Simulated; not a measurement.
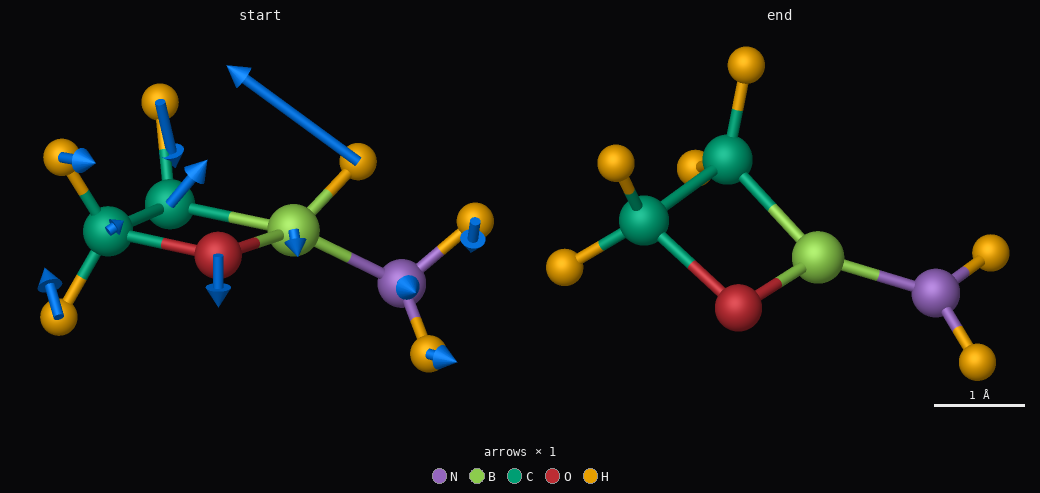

The structure of C2H6BNO before (left) and after (right) a relaxation, at one scale. The blue arrows give the displacements, at their true length.

Style: ball-and-stick. Shown from a free direction.

The run was meant to prepare an end point of a later path (hydrogen shift) calculation, from a guessed geometry; whether the relaxed structure still is that end point isn't judged here.

Computed with UKS B3LYP/STO-3G.

The input:
```yaml
crystal:
  periodic: [false, false, false]
  atoms:
    - { symbol: "N", position_ang: [-1.6439, 1.2133, 0.129] }
    - { symbol: B, position_ang: [-0.3133, 0.6267, 0.1658] }
    - { symbol: C, position_ang: [0.1348, -0.8462, 0.5453] }
    - { symbol: C, position_ang: [1.2598, -0.7145, -0.5046] }
    - { symbol: O, position_ang: [0.8264, 0.571, -0.8288] }
    - { symbol: H, position_ang: [-1.6927, 2.0555, 0.8086] }
    - { symbol: H, position_ang: [-1.7702, 1.691, -0.8246] }
    - { symbol: H, position_ang: [-0.66493, 1.06833, 1.1906] }
    - { symbol: H, position_ang: [0.6067, -0.8761, 1.6225] }
    - { symbol: H, position_ang: [2.2288, -0.77, -0.0877] }
    - { symbol: H, position_ang: [0.9936, -1.4071, -1.3401] }
magnetization:
  spin_polarized: true
basis:
  gaussian: { orbitals: STO-3G }
hamiltonian:
  xc: b3lyp
relax:
  f_tol: 0.02
  max_steps: 50
output:
  orbitals: {}
```

Run as
```bash
dft run input.yaml --threads 1 --pin off --max-ram 2048MiB --backend cpu --events-out ev --progress --plain --runs-dir out
```

Describe what moved and what it gained.

The atom that moves furthest after the best rigid fit is H8 (1.85 Å). By element the largest moves are H 1.85 Å, C 0.70 Å, O 0.63 Å, N 0.42 Å, B 0.32 Å. Some distances before and after: N1–H8 1.451 → 3.325 Å, B2–H8 1.170 → 2.326 Å, C3–H8 2.173 → 1.100 Å, C4–O5 1.395 → 1.504 Å. New bonds form: C3–H8 (2.17 → 1.10 Å). Bonds break: B2–H8 (1.17 → 2.33 Å). Among the angles between lasting bonds that change: B2–N1–H7 108.0° → 123.8°, B2–N1–H6 109.8° → 123.4°, C3–B2–O5 84.9° → 96.0°. Over 21 geometry steps the energy falls by 8.018 eV. The largest force component goes from 5.1 to 0.0067 eV/Å. The run took 27 s on 1 thread of AMD EPYC 9R45 96-Core Processor (Zen 5) (shared host), peak memory 0.19 GiB.

Limits of the set-up: STO-3G is a minimal basis, so the numbers are rough.
